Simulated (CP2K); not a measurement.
**A workflow on C3H5F2N (SMILES N=C(CF)CF)**

We compute a structure relaxation (singlet C3H5F2N, GFN2-xTB), then energy and forces (doublet C3H5F2N−, GFN2-xTB), then a structure relaxation (doublet C3H5F2N−, GFN2-xTB), then energy and forces (singlet C3H5F2N, GFN2-xTB) of C3H5F2N. 

The results are computed with CP2K 2026.2.

1 further run of the same task is left out (it didn't finish).

## 1. The structure to begin with

C3H5F2N has 11 atoms, charge 0, and is taken as a singlet. As SMILES, `N=C(CF)CF`. The shape comes from a force field and isn't a relaxed structure. This is one conformer, not always the lowest. The run starts from this shape.

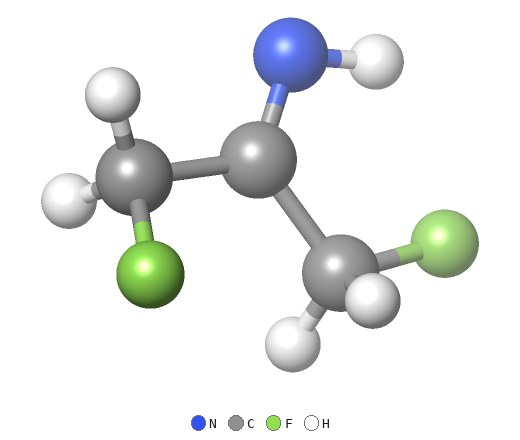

The structure, seen from a chosen angle (nitrogen blue, carbon grey, fluorine green, hydrogen white).

## 2. A geometry optimisation at GFN2-xTB (run 1)

Input file run.inp:

```
&global
 project_name run
 run_type GEO_OPT
 print_level LOW
&end global

&force_eval
 method Quickstep
 &dft
  charge 0
  multiplicity 1
  &qs
   method XTB
   eps_default 1.0E-10
   &xtb
    gfn_type TBLITE
    &tblite
     method GFN2
    &end tblite
    check_atomic_charges F
   &end xtb
  &end qs
  &poisson
   periodic NONE
   poisson_solver ANALYTIC
  &end poisson
  &scf
   scf_guess ATOMIC
   eps_scf 1.0E-06
   max_scf 150
   added_mos 8
   &diagonalization
    algorithm STANDARD
   &end diagonalization
   &mixing
    method DIRECT_P_MIXING
    alpha 0.4
   &end mixing
  &end scf
  &print
   &moments
    periodic F
    reference COM
    max_moment 1
   &end moments
   &mulliken OFF
   &end mulliken
   &hirshfeld OFF
   &end hirshfeld
  &end print
 &end dft
 &subsys
  &cell
   abc [angstrom] 15.4 15.6 14.8
   periodic NONE
  &end cell
  &coord
   N      6.843300     8.778900     8.531750
   C      7.348500     8.109600     7.584550
   C      6.592300     6.953800     6.949050
   F      7.567600     6.022300     6.493950
   C      8.725700     8.433600     7.035150
   F      9.225700     9.577700     7.644050
   H      7.476400     9.576600     8.800650
   H      6.003900     6.496700     7.688650
   H      6.037200     7.330500     6.159850
   H      8.669900     8.620100     5.999350
   H      9.396100     7.612000     7.276750
  &end coord
 &end subsys
&end force_eval

&motion
 &geo_opt
  optimizer BFGS
  max_iter 100
  max_force 4.5E-04
  rms_force 3.0E-04
 &end geo_opt
 &print
  &trajectory
   &each
    geo_opt 1
   &end each
  &end trajectory
  &forces ON
   &each
    geo_opt 1
   &end each
  &end forces
  &restart OFF
  &end restart
  &restart_history OFF
  &end restart_history
 &end print
&end motion
```

On the command line:

```sh
$ OMP_NUM_THREADS=1 cp2k.psmp -i run.inp -o run.out
```

The program printed:

```text
CP2K| version string:                                       CP2K version 2026.2
 CP2K| Input file name                                                   run.inp

 GLOBAL| Basis set file name                                           BASIS_SET
 GLOBAL| Potential file name                                           POTENTIAL
 GLOBAL| Coordinate file name                                      __STD_INPUT__
 GLOBAL| Method name                                                        CP2K
 GLOBAL| Project name                                                        run
 GLOBAL| Run type                                                        GEO_OPT
 GLOBAL| FFT library                                                       FFTW3
 GLOBAL| Diagonalization library                                       ScaLAPACK
 GLOBAL| Global print level                                                  LOW
 GLOBAL| Total number of message passing processes                             1
 GLOBAL| Number of threads for this process                                    1
 GLOBAL| CPU model name                                                  UNKNOWN

 GENERATE|  Preliminary Number of Bonds generated:                             0
 GENERATE|  Achieved consistency in connectivity generation.

                  #####   #####        #     #   #     #       #
                 #     # #     #      #    ##### #     #   # #####  ####
                 #     # #           #       #   ###   #       #   #    #
                 #     #  #####     #        #   #  #  #   #   #   ######
                 #   # #       #   #         #   #   # #   #   #   #
                 #    #  #     #  #          #   #  #  # # #   #    #   #
                  #### #  #####  #           #   ###   ##  #   #     ###

                                   GFN2-xTB
                                 Version 0.0

 TOTAL NUMBERS AND MAXIMUM NUMBERS

  Total number of            - Atomic kinds:                                   4
                             - Atoms:                                         11
                             - Shell sets:                                    17
                             - Shells:                                        17
                             - Primitive Cartesian functions:                 63
                             - Cartesian basis functions:                     29
                             - Spherical basis functions:                     29

  Maximum angular momentum of the orbital basis functions:                     1

 SCF PARAMETERS         Density guess:                                    ATOMIC
                        --------------------------------------------------------
                        max_scf:                                             150
                        max_scf_history:                                       0
                        max_diis:                                              4
                        --------------------------------------------------------
                        eps_scf:                                        1.00E-06
                        eps_scf_history:                                0.00E+00
                        eps_diis:                                       1.00E-01
                        eps_eigval:                                     1.00E-05
                        --------------------------------------------------------
                        level_shift [a.u.]:                             0.000000
                        added MOs                                        11    0
                        --------------------------------------------------------
                        Mixing method:                           DIRECT_P_MIXING
                        --------------------------------------------------------
                        Smear method:                                FERMI_DIRAC
                        Electronic temperature [K]:                        300.0
                        Electronic temperature [a.u.]:                  9.50E-04
                        Accuracy threshold:                             1.00E-06
                        --------------------------------------------------------
                        No outer SCF

 BFGS| Use rational function optimization for step estimation:                NO
 BFGS| Use model Hessian for initial guess:                                  YES
 BFGS| Restart Hessian:                                                       NO
 BFGS| Trust radius:                                                       0.472

 *******************************************************************************
 ***                     STARTING GEOMETRY OPTIMIZATION                      ***
 ***                                   BFGS                                  ***
 *******************************************************************************

 Extrapolation method: initial_guess

 Number of electrons:                                                         36
 Number of occupied orbitals:                                                 18
 Number of molecular orbitals:                                                29

 Number of orbital functions:                                                 29
 Number of independent orbital functions:                                     29

 SCF WAVEFUNCTION OPTIMIZATION

[... 20 lines left out ...]
  Electrostatic energy:                                         0.04172900046547
[... 61 lines left out ...]
  Electronic entropic energy:                                  -0.00000000000000
[... 72 lines left out ...]
  Core Hamiltonian energy:                                    -21.53491484268351
[... 41 lines left out ...]
 OPT| Maximum gradient is converged                                           NO
[... 69 lines left out ...]
 OPT| Convergence limit for maximum step size                       0.0030000000
[... 58 lines left out ...]
 TB_DIPOLE| Ref. Point [Bohr]      14.73346854      15.07123463      13.87142242
[... 71 lines left out ...]
  Electronic entropic energy:                                  -0.00000000000000
[... 71 lines left out ...]
  Core Hamiltonian energy:                                    -21.53505385157039
[... 41 lines left out ...]
 OPT| Maximum gradient is converged                                           NO
[... 68 lines left out ...]
 OPT| Convergence limit for maximum step size                       0.0030000000
[... 57 lines left out ...]
 TB_DIPOLE| Ref. Point [Bohr]      14.74170986      15.06992186      13.86116395
[... 70 lines left out ...]
  Electronic entropic energy:                                  -0.00000000000000
[... 70 lines left out ...]
  Core Hamiltonian energy:                                    -21.53533824467166
[... 41 lines left out ...]
 OPT| Maximum gradient is converged                                           NO
[... 68 lines left out ...]
 OPT| Convergence limit for maximum step size                       0.0030000000
[... 57 lines left out ...]
 TB_DIPOLE| Ref. Point [Bohr]      14.74686616      15.08058587      13.85142960
[... 70 lines left out ...]
  Electronic entropic energy:                                  -0.00000000000000
[... 71 lines left out ...]
  Core Hamiltonian energy:                                    -21.53555375140539
[... 41 lines left out ...]
 OPT| Maximum gradient is converged                                           NO
[... 69 lines left out ...]
 OPT| Convergence limit for maximum step size                       0.0030000000
[... 58 lines left out ...]
 TB_DIPOLE| Ref. Point [Bohr]      14.74073464      15.11161515      13.80065816
[... 66 lines left out ...]
  Fermi energy:                                                -0.29391283351496
[... 71 lines left out ...]
  Repulsive potential energy:                                   0.17707896245603
[... 43 lines left out ...]
 OPT| Convergence limit for RMS gradient                            0.0003000000
[... 66 lines left out ...]
 OPT| Maximum step size is converged                                          NO
[... 58 lines left out ...]
 TB_DIPOLE| Moment [a.u.]          -0.42386486      -0.27726083      -0.08132689
[... 70 lines left out ...]
  Fermi energy:                                                -0.29364657249584
[... 71 lines left out ...]
  Repulsive potential energy:                                   0.17726746461773
[... 43 lines left out ...]
 OPT| Convergence limit for RMS gradient                            0.0003000000
[... 66 lines left out ...]
 OPT| Maximum step size is converged                                          NO
[... 57 lines left out ...]
 TB_DIPOLE| Moment [a.u.]          -0.41956123      -0.29196764      -0.06591981
[... 70 lines left out ...]
  Fermi energy:                                                -0.29357578779460
[... 71 lines left out ...]
  Repulsive potential energy:                                   0.17717196931229
[... 43 lines left out ...]
 OPT| Convergence limit for RMS gradient                            0.0003000000
[... 65 lines left out ...]
 OPT| Maximum step size is converged                                          NO
[... 57 lines left out ...]
 TB_DIPOLE| Moment [a.u.]          -0.41310580      -0.30312968      -0.04970831
[... 69 lines left out ...]
  Fermi energy:                                                -0.29352216570667
[... 70 lines left out ...]
  Repulsive potential energy:                                   0.17726658589339
[... 43 lines left out ...]
 OPT| Convergence limit for RMS gradient                            0.0003000000
[... 65 lines left out ...]
 OPT| Maximum step size is converged                                          NO
[... 56 lines left out ...]
 TB_DIPOLE| Moment [a.u.]          -0.41061989      -0.30791491      -0.04422756
[... 69 lines left out ...]
  Fermi energy:                                                -0.29352463519611

  Total energy:                                               -21.32514578734535
  Total energy (extrapolated to T->0):                        -21.32514578734535

 TB_DIPOLE| Dipole type                                             non-periodic
 TB_DIPOLE| Ref. Point [Bohr]      14.71695462      15.15909085      13.72875355
 TB_DIPOLE| Moment [a.u.]          -0.41038486      -0.30845865      -0.04338434
 TB_DIPOLE| Moment [Debye]         -1.04309416      -0.78402360      -0.11027197
 TB_DIPOLE| Derivative [a.u.]       0.00000000       0.00000000       0.00000000

 ENERGY| Total FORCE_EVAL ( QS ) energy [hartree]            -21.325145787345345

 OPT| **************************************************************************
 OPT| Step number                                                             38
 OPT| Optimization method                                                   BFGS
 OPT| Total energy [hartree]                                      -21.3251457873
 OPT| Effective energy change [hartree]                            -0.0000000397
 OPT| Predicted energy change [hartree]                            -0.0000000377
 OPT| Scaling factor                                                0.0000000000
 OPT| Step size                                                     0.0025930798
 OPT| Trust radius                                                  0.4724315332
 OPT| Decrease in energy                                                     YES
 OPT| Used time [s]                                                        0.017
 OPT|
 OPT| Maximum step size                                             0.0025930798
 OPT| Convergence limit for maximum step size                       0.0030000000
 OPT| Maximum step size is converged                                         YES
 OPT|
 OPT| RMS step size                                                 0.0010523415
 OPT| Convergence limit for RMS step size                           0.0015000000
 OPT| RMS step size is converged                                             YES
 OPT|
 OPT| Maximum gradient                                              0.0000278049
 OPT| Convergence limit for maximum gradient                        0.0004500000
 OPT| Maximum gradient is converged                                          YES
 OPT|
 OPT| RMS gradient                                                  0.0000098135
 OPT| Convergence limit for RMS gradient                            0.0003000000
 OPT| RMS gradient is converged                                              YES
 OPT| **************************************************************************
 OPT| Estimated peak process memory after this step [MiB]                    140

 *******************************************************************************
 ***                    GEOMETRY OPTIMIZATION COMPLETED                      ***
 *******************************************************************************

 write_final_structure: Optimization converged, writing XYZ file gladly:
  run-FINAL-1_38.xyz

 write_final_structure: Optimization converged, writing CIF file gladly:
  run-FINAL-1_38.cif

 write_final_structure: Done!

                    Reevaluating energy at the minimum

 Extrapolation method: ASPC

 Number of electrons:                                                         36
 Number of occupied orbitals:                                                 18
 Number of molecular orbitals:                                                29

 Number of orbital functions:                                                 29
 Number of independent orbital functions:                                     29

 SCF WAVEFUNCTION OPTIMIZATION

  Step     Update method      Time    Convergence         Total energy    Change
  ------------------------------------------------------------------------------
     1 TBLite/Diag 0.40E+00    0.0     0.00000025       -21.3251457873 -2.13E+01

  *** SCF run converged in     1 steps ***

  Core Hamiltonian energy:                                    -21.53594767082066
  Repulsive potential energy:                                   0.17726858881249
  Electrostatic energy:                                         0.03878424956358
  Self-consistent dispersion energy:                           -0.00525539382960
  Non-self consistent dispersion energy:                        0.00000443892889
  Correction for halogen bonding:                               0.00000000000000
  Electronic entropic energy:                                  -0.00000000000000
  Fermi energy:                                                -0.29352461357658

  Total energy:                                               -21.32514578734529
  Total energy (extrapolated to T->0):                        -21.32514578734529

 TB_DIPOLE| Dipole type                                             non-periodic
 TB_DIPOLE| Ref. Point [Bohr]      14.71695462      15.15909085      13.72875355
 TB_DIPOLE| Moment [a.u.]          -0.41038567      -0.30845813      -0.04338362
 TB_DIPOLE| Moment [Debye]         -1.04309624      -0.78402229      -0.11027016
 TB_DIPOLE| Derivative [a.u.]       0.00000000       0.00000000       0.00000000

 ENERGY| Total FORCE_EVAL ( QS ) energy [hartree]            -21.325145787345292

 MEMORY| Estimated peak process memory [MiB]                                 141

 -------------------------------------------------------------------------------
 -                                                                             -
 -                                T I M I N G                                  -
 -                                                                             -
 -------------------------------------------------------------------------------
 SUBROUTINE                       CALLS  ASD         SELF TIME        TOTAL TIME
                                MAXIMUM       AVERAGE  MAXIMUM  AVERAGE  MAXIMUM
 CP2K                                 1  1.0    0.002    0.002    0.764    0.764
 cp_geo_opt                           1  2.0    0.000    0.000    0.759    0.759
 geoopt_bfgs                          1  3.0    0.006    0.006    0.759    0.759
 cp_eval_at                          40  4.0    0.003    0.003    0.730    0.730
 qs_forces                           39  5.0    0.002    0.002    0.721    0.721
 qs_energies                         40  6.0    0.001    0.001    0.634    0.634
 scf_env_do_scf                      40  7.0    0.001    0.001    0.460    0.460
 scf_env_do_scf_inner_loop          322  8.0    0.053    0.053    0.458    0.458
 qs_scf_new_mos                     322  9.0    0.002    0.002    0.287    0.287
 cp_dbcsr_plus_fm_fm_t              401 10.8    0.002    0.002    0.185    0.185
 dbcsr_multiply_generic             586 12.0    0.010    0.010    0.177    0.177
 calculate_dm_sparse                362 10.0    0.001    0.001    0.168    0.168
 rebuild_ks_matrix                  361  9.7    0.000    0.000    0.115    0.115
 build_tblite_ks_matrix             361 10.7    0.107    0.107    0.115    0.115
 init_scf_run                        40  7.0    0.000    0.000    0.106    0.106
 -------------------------------------------------------------------------------

 -------------------------------------------------------------------------------
```

Run time: 0.94 s. Hardware: 1 thread of Arm Neoverse V2, shared host.

The path in brief:

```csv
step,energy from the first frame kept (eV),largest force (eV/Å)
1,0.0000,1.1627
3,-0.0692,0.1415
5,-0.0770,0.1877
7,-0.0787,0.0344
9,-0.0790,0.0383
11,-0.0795,0.0505
13,-0.0801,0.0255
15,-0.0814,0.0979
17,-0.0830,0.1079
19,-0.0837,0.0405
21,-0.0839,0.0274
23,-0.0841,0.0175
25,-0.0842,0.0367
27,-0.0843,0.0093
29,-0.0843,0.0078
31,-0.0843,0.0108
33,-0.0844,0.0093
35,-0.0844,0.0044
37,-0.0844,0.0060
39,-0.0844,0.0017
```

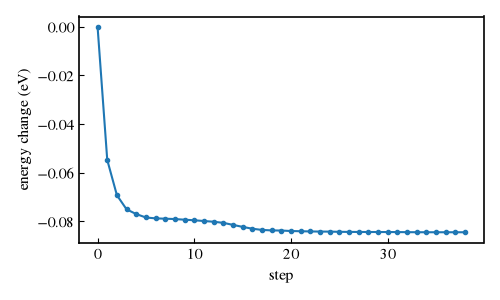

Energy along the run.

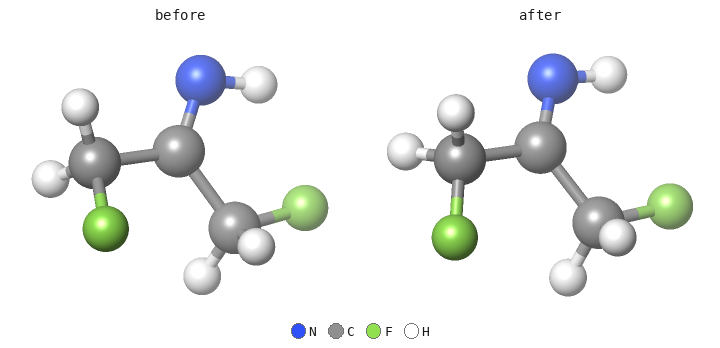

Before and after, at one scale.

After the run. Bond lengths: N1–C2 1.253 Å, C2–C3 1.506 Å, C3–F4 1.371 Å, C2–C5 1.512 Å, C5–F6 1.369 Å, N1–H7 1.018 Å, C3–H8 1.095 Å, C3–H9 1.094 Å, C5–H10 1.096 Å, C5–H11 1.096 Å. Some angles: N1–C2–C3 118.5°, N1–C2–C5 126.8°, C3–C2–C5 114.7°, C2–C3–F4 111.8°, C2–C5–F6 110.6°, C2–N1–H7 115.0°, C2–C3–H8 110.3°, C2–C3–H9 110.4°, F4–C3–H8 107.5°, F4–C3–H9 107.6°.

(Continued in part 2 of 4.)
